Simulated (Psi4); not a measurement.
## Geometry relaxation of CH₅NZn (part 4 of 4)

Continued. System: CH₅NZn. Method: PBE0/def2-TZVP, RKS, dispersion D4 (Psi4 1.11). The run did not end well. The starting geometry was optimised with PBE/def2-SVP.

Geometry of the input (Å):
```
C  -0.8429  1.1606  -0.7611
Zn 0.3146  -0.1710  0.0319
N  1.2701  -1.4814  0.8968
H  -1.7463  0.6869  -1.1989
H  -0.3314  1.7234  -1.5686
H  -1.1864  1.8934  -0.0015
H  2.1645  -1.1734  1.3011
H  1.4974  -2.3006  0.3167
```

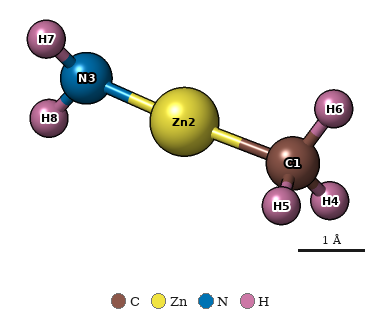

Fig. 1: The geometry at step 38 of the log (ball-and-stick view, seen at a tilt; atoms are numbered from 1 in the order of the input).

Trajectory as extended XYZ, continued
```
8
Properties=species:S:1:pos:R:3:forces:R:3 step=26 energy=-51019.80136
C    -0.8481    1.1563   -0.7448    0.0059   0.0081   0.0130
Zn    0.3078   -0.1737    0.0362   -0.0040  -0.0032  -0.0057
N     1.3066   -1.4605    0.8524    0.0267   0.0481   0.0417
H    -1.7372    0.6894   -1.1750   -0.0056  -0.0028  -0.0032
H    -0.3369    1.7066   -1.5374    0.0019   0.0010  -0.0060
H    -1.1786    1.8753    0.0087    0.0001  -0.0043  -0.0004
H     2.1447   -1.1929    1.3493   -0.0338  -0.0080  -0.0186
H     1.4937   -2.3204    0.3595    0.0086  -0.0395  -0.0205
8
Properties=species:S:1:pos:R:3:forces:R:3 step=27 energy=-51019.80133
C    -0.8480    1.1564   -0.7449    0.0032   0.0038   0.0068
Zn    0.3077   -0.1737    0.0362   -0.0049  -0.0014  -0.0067
N     1.3067   -1.4605    0.8523    0.0316   0.0598   0.0516
H    -1.7373    0.6896   -1.1751    0.0006   0.0003  -0.0008
H    -0.3367    1.7068   -1.5374    0.0005  -0.0010  -0.0045
H    -1.1784    1.8754    0.0086   -0.0013  -0.0019   0.0027
H     2.1449   -1.1927    1.3493   -0.0406  -0.0100  -0.0225
H     1.4938   -2.3201    0.3595    0.0108  -0.0500  -0.0263
8
Properties=species:S:1:pos:R:3:forces:R:3 step=28 energy=-51019.80136
C    -0.8480    1.1564   -0.7449    0.0046   0.0055   0.0108
Zn    0.3077   -0.1737    0.0362   -0.0053  -0.0011  -0.0072
N     1.3067   -1.4604    0.8523    0.0169   0.0490   0.0386
H    -1.7373    0.6898   -1.1751   -0.0023  -0.0013  -0.0023
H    -0.3368    1.7068   -1.5374    0.0016  -0.0003  -0.0060
H    -1.1784    1.8754    0.0085   -0.0007  -0.0031   0.0018
H     2.1445   -1.1926    1.3491   -0.0241  -0.0050  -0.0125
H     1.4940   -2.3201    0.3595    0.0092  -0.0442  -0.0231
8
Properties=species:S:1:pos:R:3:forces:R:3 step=29 energy=-51019.80138
C    -0.8480    1.1564   -0.7450    0.0043   0.0046   0.0094
Zn    0.3077   -0.1737    0.0362   -0.0056  -0.0015  -0.0074
N     1.3068   -1.4603    0.8524    0.0044   0.0320   0.0226
H    -1.7377    0.6897   -1.1746   -0.0013  -0.0008  -0.0018
H    -0.3370    1.7063   -1.5379    0.0014  -0.0004  -0.0057
H    -1.1780    1.8757    0.0083   -0.0011  -0.0024   0.0024
H     2.1445   -1.1926    1.3485   -0.0083   0.0000  -0.0029
H     1.4936   -2.3206    0.3598    0.0061  -0.0318  -0.0164
8
Properties=species:S:1:pos:R:3:forces:R:3 step=30 energy=-51019.80136
C    -0.8482    1.1562   -0.7450    0.0036   0.0022   0.0071
Zn    0.3078   -0.1737    0.0362   -0.0069  -0.0024  -0.0082
N     1.3068   -1.4602    0.8525   -0.0383  -0.0130  -0.0239
H    -1.7378    0.6894   -1.1746    0.0002  -0.0003  -0.0008
H    -0.3372    1.7060   -1.5381    0.0016   0.0001  -0.0059
H    -1.1781    1.8756    0.0081   -0.0018  -0.0008   0.0040
H     2.1434   -1.1928    1.3478    0.0434   0.0164   0.0289
H     1.4939   -2.3212    0.3597   -0.0019  -0.0026  -0.0009
8
Properties=species:S:1:pos:R:3:forces:R:3 step=31 energy=-51019.80138
C    -0.8481    1.1563   -0.7450    0.0034   0.0022   0.0060
Zn    0.3078   -0.1737    0.0362   -0.0065  -0.0024  -0.0080
N     1.3067   -1.4603    0.8525   -0.0221  -0.0005  -0.0092
H    -1.7378    0.6894   -1.1746    0.0010   0.0002  -0.0005
H    -0.3372    1.7061   -1.5380    0.0010  -0.0006  -0.0051
H    -1.1781    1.8756    0.0082   -0.0019  -0.0007   0.0040
H     2.1438   -1.1927    1.3480    0.0248   0.0104   0.0174
H     1.4938   -2.3211    0.3597    0.0002  -0.0091  -0.0043
8
Properties=species:S:1:pos:R:3:forces:R:3 step=32 energy=-51019.80136
C    -0.8481    1.1564   -0.7449    0.0031   0.0024   0.0044
Zn    0.3078   -0.1737    0.0362   -0.0056  -0.0019  -0.0073
N     1.3066   -1.4604    0.8524    0.0225   0.0438   0.0376
H    -1.7378    0.6896   -1.1746    0.0022   0.0010   0.0000
H    -0.3371    1.7063   -1.5379    0.0000  -0.0015  -0.0039
H    -1.1779    1.8756    0.0084   -0.0020  -0.0007   0.0039
H     2.1448   -1.1926    1.3488   -0.0280  -0.0064  -0.0150
H     1.4935   -2.3206    0.3599    0.0077  -0.0371  -0.0194
8
Properties=species:S:1:pos:R:3:forces:R:3 step=33 energy=-51019.80138
C    -0.8481    1.1563   -0.7449    0.0041   0.0033   0.0066
Zn    0.3078   -0.1737    0.0361   -0.0060  -0.0021  -0.0074
N     1.3067   -1.4604    0.8524    0.0069   0.0316   0.0232
H    -1.7378    0.6896   -1.1745    0.0006   0.0001  -0.0008
H    -0.3372    1.7063   -1.5379    0.0006  -0.0010  -0.0047
H    -1.1780    1.8756    0.0084   -0.0018  -0.0013   0.0033
H     2.1444   -1.1927    1.3486   -0.0101  -0.0006  -0.0039
H     1.4936   -2.3207    0.3600    0.0056  -0.0304  -0.0160
8
Properties=species:S:1:pos:R:3:forces:R:3 step=34 energy=-51019.80139
C    -0.8481    1.1564   -0.7447    0.0033   0.0033   0.0040
Zn    0.3078   -0.1737    0.0361   -0.0057  -0.0017  -0.0070
N     1.3066   -1.4603    0.8526    0.0051   0.0258   0.0188
H    -1.7377    0.6896   -1.1745    0.0013   0.0011   0.0003
H    -0.3372    1.7064   -1.5378    0.0004  -0.0016  -0.0037
H    -1.1779    1.8757    0.0085   -0.0020  -0.0018   0.0033
H     2.1443   -1.1925    1.3485   -0.0069   0.0004  -0.0019
H     1.4937   -2.3208    0.3600    0.0044  -0.0260  -0.0135
8
Properties=species:S:1:pos:R:3:forces:R:3 step=35 energy=-51019.80139
C    -0.8479    1.1565   -0.7448    0.0026   0.0024   0.0029
Zn    0.3078   -0.1738    0.0361   -0.0052  -0.0015  -0.0070
N     1.3065   -1.4603    0.8526    0.0183   0.0204   0.0211
H    -1.7376    0.6895   -1.1744    0.0027   0.0026   0.0003
H    -0.3370    1.7064   -1.5378   -0.0007  -0.0024  -0.0031
H    -1.1778    1.8757    0.0085   -0.0022  -0.0013   0.0035
H     2.1446   -1.1922    1.3486   -0.0186  -0.0041  -0.0094
H     1.4938   -2.3209    0.3599    0.0031  -0.0166  -0.0080
8
Properties=species:S:1:pos:R:3:forces:R:3 step=36 energy=-51019.80139
C    -0.8480    1.1564   -0.7448    0.0022   0.0031   0.0021
Zn    0.3078   -0.1738    0.0361   -0.0050  -0.0017  -0.0071
N     1.3066   -1.4602    0.8527    0.0220   0.0039   0.0122
H    -1.7377    0.6895   -1.1744    0.0033   0.0027   0.0006
H    -0.3371    1.7065   -1.5379   -0.0010  -0.0030  -0.0023
H    -1.1778    1.8757    0.0086   -0.0021  -0.0014   0.0033
H     2.1446   -1.1922    1.3488   -0.0195  -0.0049  -0.0105
H     1.4938   -2.3213    0.3598    0.0001   0.0009   0.0020
8
Properties=species:S:1:pos:R:3:forces:R:3 step=37 energy=-51019.80139
C    -0.8480    1.1564   -0.7447    0.0034   0.0046   0.0043
Zn    0.3078   -0.1738    0.0360   -0.0047  -0.0019  -0.0067
N     1.3064   -1.4602    0.8529    0.0229   0.0052   0.0132
H    -1.7378    0.6895   -1.1740    0.0027   0.0030  -0.0004
H    -0.3372    1.7068   -1.5377   -0.0015  -0.0038  -0.0032
H    -1.1776    1.8755    0.0090   -0.0025  -0.0022   0.0028
H     2.1444   -1.1921    1.3491   -0.0204  -0.0050  -0.0110
H     1.4938   -2.3213    0.3602    0.0001  -0.0003   0.0012
8
Properties=species:S:1:pos:R:3:forces:R:3 step=38 energy=-51019.80139
C    -0.8479    1.1565   -0.7446    0.0027   0.0068   0.0048
Zn    0.3078   -0.1738    0.0360   -0.0042  -0.0016  -0.0060
N     1.3066   -1.4602    0.8529    0.0267   0.0019   0.0124
H    -1.7376    0.6897   -1.1742    0.0012   0.0018  -0.0008
H    -0.3370    1.7067   -1.5377   -0.0010  -0.0034  -0.0027
H    -1.1777    1.8758    0.0088   -0.0010  -0.0039   0.0017
H     2.1447   -1.1918    1.3490   -0.0244  -0.0073  -0.0141
H     1.4939   -2.3213    0.3600   -0.0001   0.0054   0.0049
8
Properties=species:S:1:pos:R:3:forces:R:3 step=39 energy=-51019.80139
C    -0.8479    1.1565   -0.7446    0.0041   0.0078   0.0070
Zn    0.3078   -0.1738    0.0359   -0.0037  -0.0019  -0.0062
N     1.3065   -1.4601    0.8531    0.0240   0.0034   0.0122
H    -1.7377    0.6896   -1.1739    0.0002   0.0021  -0.0014
H    -0.3373    1.7070   -1.5376   -0.0008  -0.0042  -0.0033
H    -1.1774    1.8756    0.0092   -0.0020  -0.0043   0.0010
H     2.1444   -1.1919    1.3492   -0.0218  -0.0059  -0.0122
H     1.4939   -2.3212    0.3603    0.0000   0.0025   0.0030
8
Properties=species:S:1:pos:R:3:forces:R:3 step=40 energy=-51019.80139
C    -0.8478    1.1566   -0.7446    0.0041   0.0101   0.0082
Zn    0.3077   -0.1739    0.0359   -0.0029  -0.0014  -0.0055
N     1.3066   -1.4600    0.8531    0.0222   0.0049   0.0121
H    -1.7376    0.6898   -1.1739   -0.0018   0.0012  -0.0018
H    -0.3373    1.7072   -1.5375    0.0000  -0.0042  -0.0034
H    -1.1774    1.8759    0.0092   -0.0012  -0.0061   0.0001
H     2.1445   -1.1916    1.3492   -0.0210  -0.0058  -0.0119
H     1.4940   -2.3211    0.3604    0.0006   0.0009   0.0024
8
Properties=species:S:1:pos:R:3:forces:R:3 step=41 energy=-51019.80139
C    -0.8480    1.1566   -0.7444    0.0040   0.0095   0.0072
Zn    0.3078   -0.1738    0.0358   -0.0034  -0.0011  -0.0050
N     1.3063   -1.4601    0.8533    0.0232   0.0100   0.0158
H    -1.7376    0.6893   -1.1737    0.0005   0.0042  -0.0008
H    -0.3375    1.7073   -1.5373   -0.0013  -0.0053  -0.0033
H    -1.1774    1.8758    0.0094   -0.0020  -0.0074  -0.0006
H     2.1443   -1.1918    1.3493   -0.0217  -0.0049  -0.0115
H     1.4938   -2.3211    0.3608    0.0008  -0.0053  -0.0016
8
Properties=species:S:1:pos:R:3:forces:R:3 step=42 energy=-51019.80139
C    -0.8481    1.1567   -0.7443    0.0036   0.0048   0.0045
Zn    0.3079   -0.1739    0.0358   -0.0043  -0.0003  -0.0049
N     1.3062   -1.4600    0.8534    0.0271   0.0027   0.0131
H    -1.7377    0.6894   -1.1737    0.0028   0.0059   0.0010
H    -0.3375    1.7074   -1.5371   -0.0008  -0.0046  -0.0046
H    -1.1773    1.8758    0.0096   -0.0039  -0.0056   0.0016
H     2.1443   -1.1918    1.3494   -0.0236  -0.0051  -0.0126
H     1.4938   -2.3213    0.3609   -0.0009   0.0018   0.0022
8
Properties=species:S:1:pos:R:3:forces:R:3 step=43 energy=-51019.80139
C    -0.8481    1.1567   -0.7443    0.0038   0.0044   0.0046
Zn    0.3079   -0.1739    0.0357   -0.0046   0.0000  -0.0050
N     1.3062   -1.4600    0.8534    0.0264   0.0022   0.0126
H    -1.7377    0.6894   -1.1737    0.0025   0.0057   0.0009
H    -0.3375    1.7074   -1.5371   -0.0006  -0.0043  -0.0048
H    -1.1773    1.8758    0.0096   -0.0039  -0.0054   0.0017
H     2.1443   -1.1917    1.3494   -0.0228  -0.0051  -0.0122
H     1.4938   -2.3213    0.3610   -0.0008   0.0020   0.0024
8
Properties=species:S:1:pos:R:3:forces:R:3 step=44 energy=-51019.80139
C    -0.8481    1.1567   -0.7443    0.0039   0.0043   0.0046
Zn    0.3079   -0.1739    0.0357   -0.0046   0.0001  -0.0050
N     1.3062   -1.4600    0.8534    0.0257   0.0021   0.0122
H    -1.7377    0.6894   -1.1737    0.0024   0.0056   0.0009
H    -0.3375    1.7074   -1.5371   -0.0006  -0.0042  -0.0047
H    -1.1773    1.8758    0.0096   -0.0039  -0.0052   0.0018
H     2.1443   -1.1917    1.3494   -0.0221  -0.0049  -0.0118
H     1.4939   -2.3212    0.3610   -0.0008   0.0019   0.0024
8
Properties=species:S:1:pos:R:3:forces:R:3 step=45 energy=-51019.80140
C    -0.8480    1.1567   -0.7443    0.0010   0.0000   0.0040
Zn    0.3078   -0.1739    0.0358   -0.0043  -0.0011  -0.0059
N     1.3064   -1.4600    0.8534    0.0202  -0.0026   0.0067
H    -1.7378    0.6897   -1.1740    0.0043   0.0063   0.0038
H    -0.3375    1.7072   -1.5372    0.0018  -0.0017  -0.0059
H    -1.1769    1.8756    0.0098   -0.0052  -0.0036   0.0014
H     2.1443   -1.1916    1.3493   -0.0160  -0.0029  -0.0080
H     1.4940   -2.3213    0.3609   -0.0018   0.0052   0.0041
8
Properties=species:S:1:pos:R:3:forces:R:3 step=46 energy=-51019.80140
C    -0.8480    1.1567   -0.7443    0.0011   0.0003   0.0038
Zn    0.3078   -0.1739    0.0358   -0.0037  -0.0019  -0.0054
N     1.3064   -1.4600    0.8534    0.0188  -0.0020   0.0063
H    -1.7378    0.6897   -1.1740    0.0041   0.0061   0.0036
H    -0.3375    1.7072   -1.5372    0.0017  -0.0017  -0.0060
H    -1.1769    1.8756    0.0098   -0.0053  -0.0034   0.0017
H     2.1443   -1.1916    1.3493   -0.0149  -0.0023  -0.0073
H     1.4941   -2.3213    0.3610   -0.0018   0.0045   0.0035
8
Properties=species:S:1:pos:R:3:forces:R:3 step=47 energy=-51019.80140
C    -0.8481    1.1565   -0.7444    0.0005  -0.0022   0.0064
Zn    0.3079   -0.1738    0.0358   -0.0034  -0.0043  -0.0046
N     1.3064   -1.4601    0.8534    0.0144   0.0000   0.0049
H    -1.7379    0.6894   -1.1740    0.0052   0.0067   0.0029
H    -0.3374    1.7070   -1.5370    0.0022   0.0000  -0.0100
H    -1.1770    1.8755    0.0097   -0.0060  -0.0023   0.0034
H     2.1442   -1.1919    1.3492   -0.0108  -0.0005  -0.0043
H     1.4940   -2.3214    0.3611   -0.0021   0.0023   0.0015
8
Properties=species:S:1:pos:R:3:forces:R:3 step=48 energy=-51019.80140
C    -0.8481    1.1564   -0.7444    0.0020   0.0006   0.0047
Zn    0.3078   -0.1738    0.0358   -0.0010  -0.0072  -0.0030
N     1.3064   -1.4602    0.8533    0.0146   0.0044   0.0067
H    -1.7379    0.6894   -1.1740    0.0034   0.0055   0.0020
H    -0.3374    1.7070   -1.5370    0.0017  -0.0010  -0.0089
H    -1.1771    1.8754    0.0096   -0.0062  -0.0018   0.0043
H     2.1443   -1.1921    1.3492   -0.0125  -0.0004  -0.0052
H     1.4941   -2.3215    0.3611   -0.0019  -0.0005  -0.0004
8
Properties=species:S:1:pos:R:3:forces:R:3 step=49 energy=-51019.80140
C    -0.8480    1.1565   -0.7444    0.0037   0.0012   0.0024
Zn    0.3077   -0.1738    0.0358    0.0009  -0.0079  -0.0023
N     1.3066   -1.4601    0.8533    0.0133   0.0068   0.0075
H    -1.7377    0.6896   -1.1740    0.0015   0.0041   0.0009
H    -0.3372    1.7070   -1.5371    0.0014  -0.0018  -0.0076
H    -1.1770    1.8754    0.0094   -0.0065   0.0001   0.0063
H     2.1445   -1.1921    1.3491   -0.0125   0.0006  -0.0049
H     1.4942   -2.3213    0.3611   -0.0018  -0.0035  -0.0022
```

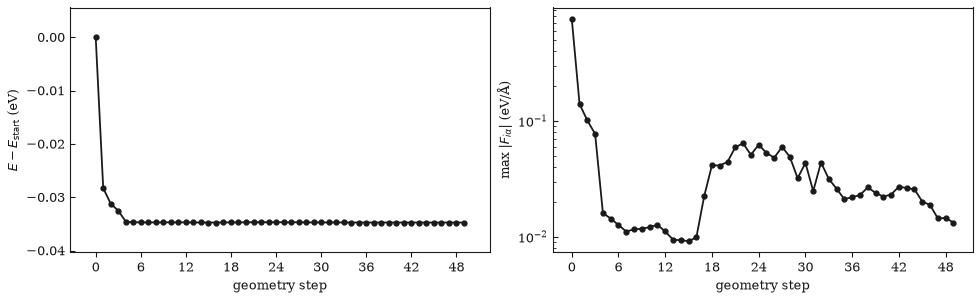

Fig. 2: Progress of the relaxation, step by step (steps are counted from 0).

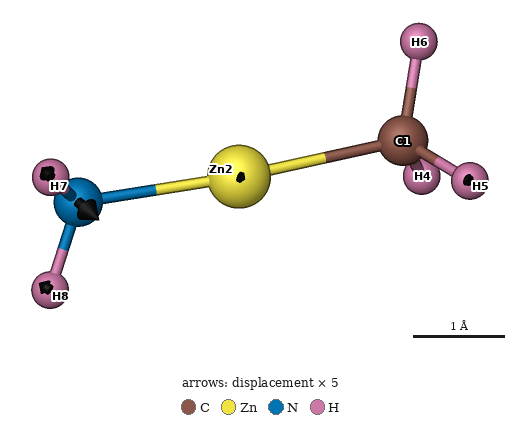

Fig. 3: The starting structure with the displacements as black arrows, magnified 5 times (ball-and-stick view, seen at a tilt). The two geometries are laid on each other by the best rigid fit. The relaxation stopped without meeting its thresholds, so the last structure isn't shown to be converged. The largest move after the best rigid fit is that of N3, 0.075 Å. By element the largest moves are N 0.075 Å, H 0.038 Å, Zn 0.016 Å, C 0.007 Å. Among the contacts that change: N3–H7 1.029 → 1.010 Å, C1–H4 1.110 → 1.093 Å, Zn2–N3 1.838 → 1.822 Å, C1–Zn2 1.934 → 1.927 Å. Among the angles that change: Zn2–N3–H7 115.1° → 119.2°, H7–N3–H8 105.5° → 108.2°. After 49 geometry steps the energy has fallen by 0.035 eV. Largest force component: 0.76 eV/Å at the start, 0.013 eV/Å at the end. (Atoms are counted from 1 in the order of the input.)

What the run reported

- outcome: not converged
- wall time: 3.4 min (CPU time 11 min)
- peak memory: 0.94 GiB

What went wrong

The run did not converge: “Could not converge geometry optimization in 50 iterations.” Its last values aren't those of a finished run.
